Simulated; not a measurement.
## Molecular dynamics, with input and output: WH$_{2}$F$_{4}$ (part 1 of 3)

- system: WH$_{2}$F$_{4}$
- method: RKS LDA/def2-SVP

It belongs to a series of runs on one base structure; here: dynamics from the start. Figures and captions count atoms from 1; the log counts them from 0 in places.

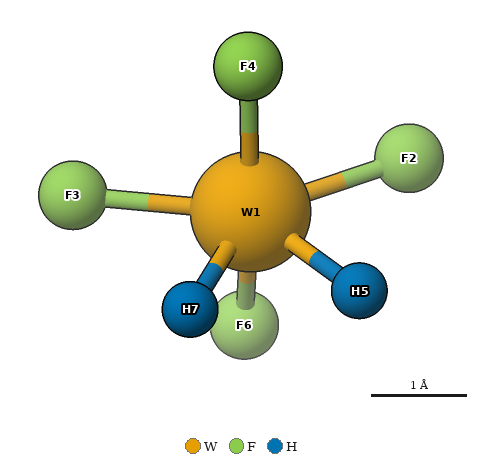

Figure 1. The structure as given in the input (ball-and-stick view, seen at a tilt; atoms are numbered from 1 in the order of the input). Sticks mark near contacts. Bond lengths as drawn: F–W 1.83 to 1.88 Å and H–W 1.70 Å.

**Input file**
```yaml
crystal:
  periodic: [false, false, false]
  atoms:
    - { symbol: W, position_ang: [0.141441, 0.0, 0.141444] }
    - { symbol: F, position_ang: [-0.729465, 0.0, 1.812791] }
    - { symbol: F, position_ang: [1.812781, 0.0, -0.729474] }
    - { symbol: F, position_ang: [0.324962, 1.806698, 0.324968] }
    - { symbol: H, position_ang: [-1.512397, 0.0, -0.232298] }
    - { symbol: F, position_ang: [0.324962, -1.806698, 0.324968] }
    - { symbol: H, position_ang: [-0.232285, 0.0, -1.512399] }
basis:
  gaussian: { orbitals: def2-SVP }
hamiltonian:
  xc: lda
md:
  timestep: 0.5
  n_steps: 166
  ensemble: nvt_nose_hoover
  temperature: 1000.0
  initial_velocities: maxwell_boltzmann
  seed: 198276
  nose_hoover: { tau: 300.0, chain_length: 1 }
```

Hardware: 2 threads of Intel Xeon @ 2.50GHz (Skylake/Cascade Lake), 32 GiB of memory available, shared host.

Launched with:
```bash
dft run input.yaml --threads 2 --pin off --max-ram 3072MiB --backend cpu --events-out ev --progress --plain --runs-dir out
```

**The program's output**
```
Engine: dft, x86_64-unknown-linux-gnu
Functional definition: SPW92
  exchange = slater_x
  correlation = pw_c
1015 factors; their error is unknown
mean field evaluation 1: about -12642.5418 eV, gradient 6.3e1 eV
mean field evaluation 2: about -12506.0580 eV, gradient 2.7e2 eV
mean field evaluation 4: about -12648.6848 eV, gradient 2.0e1 eV
mean field evaluation 8: about -12649.3627 eV, gradient 1.3e-1 eV
mean field evaluation 16: about -12649.3049 eV, gradient 1.2e-3 eV
mean field -12649.30493325 eV, -464.8533822900 hartree, gradient 1.7e-5 eV, S^2 0.000000; 0 other end points of the search recorded, 0 dependent functions left out
the calculation of the forces begins
reference -12649.30499831 eV, -464.8533846811 hartree; 26, 26 occupied and 72, 72 virtual orbitals, 1015 factors
md step     0: t =     0.00 fs  T =  1000.0 K  F+E_penalty+E_count = -12649.30493325 eV  E_kin = 0.646300 eV  conserved = -12648.65863325 eV  (31 SCF iters)
these checks for a lower state are left out or cut short: starts, cluster_reference, orbital_swaps, neighbouring_geometries, increment
1015 factors; their error is unknown
mean field -12649.29918841 eV, -464.8531711712 hartree, gradient 2.5e-5 eV, S^2 0.000000; 0 other end points of the search recorded, 0 dependent functions left out
the calculation of the forces begins
reference -12649.29925352 eV, -464.8531735638 hartree; 26, 26 occupied and 72, 72 virtual orbitals, 1015 factors
md step     1: t =     0.50 fs  T =   991.1 K  F+E_penalty+E_count = -12649.29918841 eV  E_kin = 0.640538 eV  conserved = -12648.65865079 eV  (32 SCF iters)
[... from here on the SCF iterations and repeated set-up lines of each step are left out, up to the last step ...]
md step     2: t =     1.00 fs  T =   965.2 K  F+E_penalty+E_count = -12649.28239245 eV  E_kin = 0.623832 eV  conserved = -12648.65856090 eV  (31 SCF iters)
md step     3: t =     1.50 fs  T =   925.1 K  F+E_penalty+E_count = -12649.25623652 eV  E_kin = 0.597878 eV  conserved = -12648.65835866 eV  (32 SCF iters)
md step     4: t =     2.00 fs  T =   875.9 K  F+E_penalty+E_count = -12649.22413345 eV  E_kin = 0.566066 eV  conserved = -12648.65806787 eV  (31 SCF iters)
md step     5: t =     2.50 fs  T =   824.8 K  F+E_penalty+E_count = -12649.19080987 eV  E_kin = 0.533066 eV  conserved = -12648.65774475 eV  (33 SCF iters)
md step     6: t =     3.00 fs  T =   779.8 K  F+E_penalty+E_count = -12649.16141876 eV  E_kin = 0.503954 eV  conserved = -12648.65746693 eV  (33 SCF iters)
md step     7: t =     3.50 fs  T =   747.4 K  F+E_penalty+E_count = -12649.14034151 eV  E_kin = 0.483036 eV  conserved = -12648.65730977 eV  (32 SCF iters)
md step     8: t =     4.00 fs  T =   731.4 K  F+E_penalty+E_count = -12649.13004415 eV  E_kin = 0.472734 eV  conserved = -12648.65731703 eV  (32 SCF iters)
md step     9: t =     4.50 fs  T =   731.8 K  F+E_penalty+E_count = -12649.13041729 eV  E_kin = 0.472945 eV  conserved = -12648.65748245 eV  (33 SCF iters)
md step    10: t =     5.00 fs  T =   744.4 K  F+E_penalty+E_count = -12649.13887010 eV  E_kin = 0.481131 eV  conserved = -12648.65775270 eV  (33 SCF iters)
md step    11: t =     5.50 fs  T =   763.0 K  F+E_penalty+E_count = -12649.15113534 eV  E_kin = 0.493103 eV  conserved = -12648.65804996 eV  (33 SCF iters)
md step    12: t =     6.00 fs  T =   780.1 K  F+E_penalty+E_count = -12649.16245451 eV  E_kin = 0.504177 eV  conserved = -12648.65830102 eV  (32 SCF iters)
md step    13: t =     6.50 fs  T =   789.5 K  F+E_penalty+E_count = -12649.16871258 eV  E_kin = 0.510284 eV  conserved = -12648.65845801 eV  (31 SCF iters)
md step    14: t =     7.00 fs  T =   787.1 K  F+E_penalty+E_count = -12649.16720204 eV  E_kin = 0.508733 eV  conserved = -12648.65850533 eV  (32 SCF iters)
md step    15: t =     7.50 fs  T =   771.3 K  F+E_penalty+E_count = -12649.15690493 eV  E_kin = 0.498494 eV  conserved = -12648.65845375 eV  (32 SCF iters)
md step    16: t =     8.00 fs  T =   742.8 K  F+E_penalty+E_count = -12649.13836678 eV  E_kin = 0.480088 eV  conserved = -12648.65832931 eV  (32 SCF iters)
md step    17: t =     8.50 fs  T =   704.3 K  F+E_penalty+E_count = -12649.11332284 eV  E_kin = 0.455220 eV  conserved = -12648.65816191 eV  (32 SCF iters)
md step    18: t =     9.00 fs  T =   659.6 K  F+E_penalty+E_count = -12649.08423996 eV  E_kin = 0.426327 eV  conserved = -12648.65797950 eV  (33 SCF iters)
md step    19: t =     9.50 fs  T =   613.0 K  F+E_penalty+E_count = -12649.05388242 eV  E_kin = 0.396154 eV  conserved = -12648.65780367 eV  (33 SCF iters)
md step    20: t =    10.00 fs  T =   568.5 K  F+E_penalty+E_count = -12649.02496283 eV  E_kin = 0.367397 eV  conserved = -12648.65764975 eV  (33 SCF iters)
md step    21: t =    10.50 fs  T =   529.9 K  F+E_penalty+E_count = -12648.99988894 eV  E_kin = 0.342455 eV  conserved = -12648.65752716 eV  (34 SCF iters)
md step    22: t =    11.00 fs  T =   500.2 K  F+E_penalty+E_count = -12648.98059759 eV  E_kin = 0.323258 eV  conserved = -12648.65744137 eV  (34 SCF iters)
md step    23: t =    11.50 fs  T =   481.5 K  F+E_penalty+E_count = -12648.96845380 eV  E_kin = 0.311170 eV  conserved = -12648.65739521 eV  (32 SCF iters)
md step    24: t =    12.00 fs  T =   474.9 K  F+E_penalty+E_count = -12648.96419468 eV  E_kin = 0.306927 eV  conserved = -12648.65739000 eV  (32 SCF iters)
md step    25: t =    12.50 fs  T =   480.6 K  F+E_penalty+E_count = -12648.96790238 eV  E_kin = 0.310609 eV  conserved = -12648.65742614 eV  (32 SCF iters)
md step    26: t =    13.00 fs  T =   497.7 K  F+E_penalty+E_count = -12648.97899726 eV  E_kin = 0.321640 eV  conserved = -12648.65750311 eV  (33 SCF iters)
md step    27: t =    13.50 fs  T =   524.2 K  F+E_penalty+E_count = -12648.99625060 eV  E_kin = 0.338791 eV  conserved = -12648.65761907 eV  (33 SCF iters)
md step    28: t =    14.00 fs  T =   557.4 K  F+E_penalty+E_count = -12649.01782429 eV  E_kin = 0.360230 eV  conserved = -12648.65776979 eV  (33 SCF iters)
md step    29: t =    14.50 fs  T =   593.5 K  F+E_penalty+E_count = -12649.04135289 eV  E_kin = 0.383599 eV  conserved = -12648.65794676 eV  (33 SCF iters)
md step    30: t =    15.00 fs  T =   628.5 K  F+E_penalty+E_count = -12649.06409176 eV  E_kin = 0.406167 eV  conserved = -12648.65813619 eV  (33 SCF iters)
md step    31: t =    15.50 fs  T =   657.7 K  F+E_penalty+E_count = -12649.08315381 eV  E_kin = 0.425070 eV  conserved = -12648.65831658 eV  (33 SCF iters)
md step    32: t =    16.00 fs  T =   677.2 K  F+E_penalty+E_count = -12649.09585649 eV  E_kin = 0.437653 eV  conserved = -12648.65845939 eV  (33 SCF iters)
md step    33: t =    16.50 fs  T =   683.8 K  F+E_penalty+E_count = -12649.10017281 eV  E_kin = 0.441922 eV  conserved = -12648.65853135 eV  (33 SCF iters)
md step    34: t =    17.00 fs  T =   676.2 K  F+E_penalty+E_count = -12649.09523950 eV  E_kin = 0.437044 eV  conserved = -12648.65850124 eV  (33 SCF iters)
md step    35: t =    17.50 fs  T =   655.7 K  F+E_penalty+E_count = -12649.08181216 eV  E_kin = 0.423791 eV  conserved = -12648.65835187 eV  (33 SCF iters)
md step    36: t =    18.00 fs  T =   626.3 K  F+E_penalty+E_count = -12649.06249050 eV  E_kin = 0.404753 eV  conserved = -12648.65809327 eV  (33 SCF iters)
md step    37: t =    18.50 fs  T =   594.3 K  F+E_penalty+E_count = -12649.04151801 eV  E_kin = 0.384126 eV  conserved = -12648.65777178 eV  (32 SCF iters)
md step    38: t =    19.00 fs  T =   567.8 K  F+E_penalty+E_count = -12649.02403401 eV  E_kin = 0.366972 eV  conserved = -12648.65746627 eV  (31 SCF iters)
md step    39: t =    19.50 fs  T =   553.9 K  F+E_penalty+E_count = -12649.01485395 eV  E_kin = 0.358017 eV  conserved = -12648.65726604 eV  (32 SCF iters)
md step    40: t =    20.00 fs  T =   557.5 K  F+E_penalty+E_count = -12649.01711234 eV  E_kin = 0.360329 eV  conserved = -12648.65723741 eV  (30 SCF iters)
md step    41: t =    20.50 fs  T =   579.2 K  F+E_penalty+E_count = -12649.03126821 eV  E_kin = 0.374354 eV  conserved = -12648.65739461 eV  (33 SCF iters)
md step    42: t =    21.00 fs  T =   615.4 K  F+E_penalty+E_count = -12649.05489699 eV  E_kin = 0.397714 eV  conserved = -12648.65769225 eV  (32 SCF iters)
md step    43: t =    21.50 fs  T =   658.9 K  F+E_penalty+E_count = -12649.08337029 eV  E_kin = 0.425865 eV  conserved = -12648.65804590 eV  (31 SCF iters)
md step    44: t =    22.00 fs  T =   701.4 K  F+E_penalty+E_count = -12649.11113168 eV  E_kin = 0.453341 eV  conserved = -12648.65836619 eV  (31 SCF iters)
md step    45: t =    22.50 fs  T =   735.1 K  F+E_penalty+E_count = -12649.13306505 eV  E_kin = 0.475089 eV  conserved = -12648.65858836 eV  (31 SCF iters)
md step    46: t =    23.00 fs  T =   754.3 K  F+E_penalty+E_count = -12649.14551094 eV  E_kin = 0.487477 eV  conserved = -12648.65868524 eV  (32 SCF iters)
md step    47: t =    23.50 fs  T =   756.2 K  F+E_penalty+E_count = -12649.14672493 eV  E_kin = 0.488754 eV  conserved = -12648.65866340 eV  (33 SCF iters)
md step    48: t =    24.00 fs  T =   741.1 K  F+E_penalty+E_count = -12649.13681971 eV  E_kin = 0.479002 eV  conserved = -12648.65855036 eV  (32 SCF iters)
md step    49: t =    24.50 fs  T =   711.4 K  F+E_penalty+E_count = -12649.11737254 eV  E_kin = 0.459765 eV  conserved = -12648.65838136 eV  (32 SCF iters)
md step    50: t =    25.00 fs  T =   670.8 K  F+E_penalty+E_count = -12649.09089873 eV  E_kin = 0.433522 eV  conserved = -12648.65818869 eV  (32 SCF iters)
md step    51: t =    25.50 fs  T =   623.9 K  F+E_penalty+E_count = -12649.06034461 eV  E_kin = 0.403196 eV  conserved = -12648.65799849 eV  (32 SCF iters)
md step    52: t =    26.00 fs  T =   575.2 K  F+E_penalty+E_count = -12649.02867358 eV  E_kin = 0.371730 eV  conserved = -12648.65782850 eV  (32 SCF iters)
md step    53: t =    26.50 fs  T =   528.9 K  F+E_penalty+E_count = -12648.99857172 eV  E_kin = 0.341801 eV  conserved = -12648.65768951 eV  (32 SCF iters)
md step    54: t =    27.00 fs  T =   488.4 K  F+E_penalty+E_count = -12648.97225962 eV  E_kin = 0.315622 eV  conserved = -12648.65758749 eV  (34 SCF iters)
md step    55: t =    27.50 fs  T =   456.2 K  F+E_penalty+E_count = -12648.95138453 eV  E_kin = 0.294840 eV  conserved = -12648.65752493 eV  (34 SCF iters)
md step    56: t =    28.00 fs  T =   434.0 K  F+E_penalty+E_count = -12648.93696794 eV  E_kin = 0.280475 eV  conserved = -12648.65750257 eV  (34 SCF iters)
md step    57: t =    28.50 fs  T =   422.3 K  F+E_penalty+E_count = -12648.92938684 eV  E_kin = 0.272906 eV  conserved = -12648.65751998 eV  (34 SCF iters)
md step    58: t =    29.00 fs  T =   420.7 K  F+E_penalty+E_count = -12648.92837717 eV  E_kin = 0.271870 eV  conserved = -12648.65757613 eV  (34 SCF iters)
md step    59: t =    29.50 fs  T =   427.8 K  F+E_penalty+E_count = -12648.93305457 eV  E_kin = 0.276485 eV  conserved = -12648.65766896 eV  (32 SCF iters)
md step    60: t =    30.00 fs  T =   441.4 K  F+E_penalty+E_count = -12648.94195701 eV  E_kin = 0.285294 eV  conserved = -12648.65779429 eV  (34 SCF iters)
md step    61: t =    30.50 fs  T =   458.5 K  F+E_penalty+E_count = -12648.95312240 eV  E_kin = 0.296344 eV  conserved = -12648.65794470 eV  (33 SCF iters)
md step    62: t =    31.00 fs  T =   475.5 K  F+E_penalty+E_count = -12648.96421954 eV  E_kin = 0.307313 eV  conserved = -12648.65810850 eV  (33 SCF iters)
md step    63: t =    31.50 fs  T =   488.5 K  F+E_penalty+E_count = -12648.97275240 eV  E_kin = 0.315726 eV  conserved = -12648.65826705 eV  (33 SCF iters)
md step    64: t =    32.00 fs  T =   494.0 K  F+E_penalty+E_count = -12648.97636081 eV  E_kin = 0.319246 eV  conserved = -12648.65839579 eV  (33 SCF iters)
md step    65: t =    32.50 fs  T =   489.0 K  F+E_penalty+E_count = -12648.97321455 eV  E_kin = 0.316072 eV  conserved = -12648.65846495 eV  (34 SCF iters)
md step    66: t =    33.00 fs  T =   472.5 K  F+E_penalty+E_count = -12648.96247269 eV  E_kin = 0.305392 eV  conserved = -12648.65844469 eV  (34 SCF iters)
md step    67: t =    33.50 fs  T =   445.3 K  F+E_penalty+E_count = -12648.94472311 eV  E_kin = 0.287812 eV  conserved = -12648.65831506 eV  (34 SCF iters)
md step    68: t =    34.00 fs  T =   411.0 K  F+E_penalty+E_count = -12648.92225475 eV  E_kin = 0.265619 eV  conserved = -12648.65807811 eV  (34 SCF iters)
md step    69: t =    34.50 fs  T =   375.5 K  F+E_penalty+E_count = -12648.89898093 eV  E_kin = 0.242690 eV  conserved = -12648.65776848 eV  (34 SCF iters)
md step    70: t =    35.00 fs  T =   346.5 K  F+E_penalty+E_count = -12648.87986818 eV  E_kin = 0.223926 eV  conserved = -12648.65745393 eV  (34 SCF iters)
md step    71: t =    35.50 fs  T =   331.4 K  F+E_penalty+E_count = -12648.86987685 eV  E_kin = 0.214201 eV  conserved = -12648.65722012 eV  (34 SCF iters)
md step    72: t =    36.00 fs  T =   335.9 K  F+E_penalty+E_count = -12648.87265340 eV  E_kin = 0.217090 eV  conserved = -12648.65714090 eV  (34 SCF iters)
md step    73: t =    36.50 fs  T =   361.7 K  F+E_penalty+E_count = -12648.88941736 eV  E_kin = 0.233783 eV  conserved = -12648.65724733 eV  (34 SCF iters)
md step    74: t =    37.00 fs  T =   406.4 K  F+E_penalty+E_count = -12648.91849831 eV  E_kin = 0.262638 eV  conserved = -12648.65751268 eV  (34 SCF iters)
md step    75: t =    37.50 fs  T =   463.5 K  F+E_penalty+E_count = -12648.95573888 eV  E_kin = 0.299573 eV  conserved = -12648.65786357 eV  (34 SCF iters)
md step    76: t =    38.00 fs  T =   524.7 K  F+E_penalty+E_count = -12648.99560230 eV  E_kin = 0.339143 eV  conserved = -12648.65821003 eV  (34 SCF iters)
md step    77: t =    38.50 fs  T =   581.6 K  F+E_penalty+E_count = -12649.03254203 eV  E_kin = 0.375876 eV  conserved = -12648.65847771 eV  (34 SCF iters)
md step    78: t =    39.00 fs  T =   627.3 K  F+E_penalty+E_count = -12649.06215617 eV  E_kin = 0.405408 eV  conserved = -12648.65862666 eV  (32 SCF iters)
md step    79: t =    39.50 fs  T =   657.8 K  F+E_penalty+E_count = -12649.08183763 eV  E_kin = 0.425135 eV  conserved = -12648.65865286 eV  (35 SCF iters)
md step    80: t =    40.00 fs  T =   672.0 K  F+E_penalty+E_count = -12649.09088316 eV  E_kin = 0.434331 eV  conserved = -12648.65857754 eV  (33 SCF iters)
md step    81: t =    40.50 fs  T =   671.3 K  F+E_penalty+E_count = -12649.09020444 eV  E_kin = 0.433873 eV  conserved = -12648.65843387 eV  (33 SCF iters)
md step    82: t =    41.00 fs  T =   658.8 K  F+E_penalty+E_count = -12649.08183964 eV  E_kin = 0.425763 eV  conserved = -12648.65825542 eV  (32 SCF iters)
md step    83: t =    41.50 fs  T =   638.4 K  F+E_penalty+E_count = -12649.06843602 eV  E_kin = 0.412620 eV  conserved = -12648.65807058 eV  (33 SCF iters)
md step    84: t =    42.00 fs  T =   614.6 K  F+E_penalty+E_count = -12649.05280273 eV  E_kin = 0.397231 eV  conserved = -12648.65790013 eV  (32 SCF iters)
md step    85: t =    42.50 fs  T =   591.4 K  F+E_penalty+E_count = -12649.03757408 eV  E_kin = 0.382218 eV  conserved = -12648.65775688 eV  (32 SCF iters)
md step    86: t =    43.00 fs  T =   572.2 K  F+E_penalty+E_count = -12649.02498465 eV  E_kin = 0.369806 eV  conserved = -12648.65764916 eV  (32 SCF iters)
md step    87: t =    43.50 fs  T =   559.6 K  F+E_penalty+E_count = -12649.01672852 eV  E_kin = 0.361688 eV  conserved = -12648.65758079 eV  (34 SCF iters)
md step    88: t =    44.00 fs  T =   555.4 K  F+E_penalty+E_count = -12649.01388331 eV  E_kin = 0.358939 eV  conserved = -12648.65755355 eV  (33 SCF iters)
md step    89: t =    44.50 fs  T =   560.1 K  F+E_penalty+E_count = -12649.01687300 eV  E_kin = 0.361984 eV  conserved = -12648.65756796 eV  (34 SCF iters)
md step    90: t =    45.00 fs  T =   573.4 K  F+E_penalty+E_count = -12649.02545680 eV  E_kin = 0.370584 eV  conserved = -12648.65762360 eV  (34 SCF iters)
md step    91: t =    45.50 fs  T =   593.9 K  F+E_penalty+E_count = -12649.03873867 eV  E_kin = 0.383846 eV  conserved = -12648.65771896 eV  (34 SCF iters)
md step    92: t =    46.00 fs  T =   619.3 K  F+E_penalty+E_count = -12649.05520099 eV  E_kin = 0.400256 eV  conserved = -12648.65785053 eV  (34 SCF iters)
md step    93: t =    46.50 fs  T =   646.4 K  F+E_penalty+E_count = -12649.07277509 eV  E_kin = 0.417752 eV  conserved = -12648.65801106 eV  (32 SCF iters)
md step    94: t =    47.00 fs  T =   671.3 K  F+E_penalty+E_count = -12649.08897015 eV  E_kin = 0.433857 eV  conserved = -12648.65818834 eV  (32 SCF iters)
md step    95: t =    47.50 fs  T =   689.9 K  F+E_penalty+E_count = -12649.10108433 eV  E_kin = 0.445888 eV  conserved = -12648.65836332 eV  (33 SCF iters)
md step    96: t =    48.00 fs  T =   698.2 K  F+E_penalty+E_count = -12649.10652122 eV  E_kin = 0.451273 eV  conserved = -12648.65850902 eV  (32 SCF iters)
```

Cost: the LDA/def2-SVP dynamics run behind this (7 atoms in its input) needed 4.3 min (wall time) on 2 threads of Intel Xeon Platinum 8259CL (Skylake/Cascade Lake). The machine was shared, and the program was a development build.
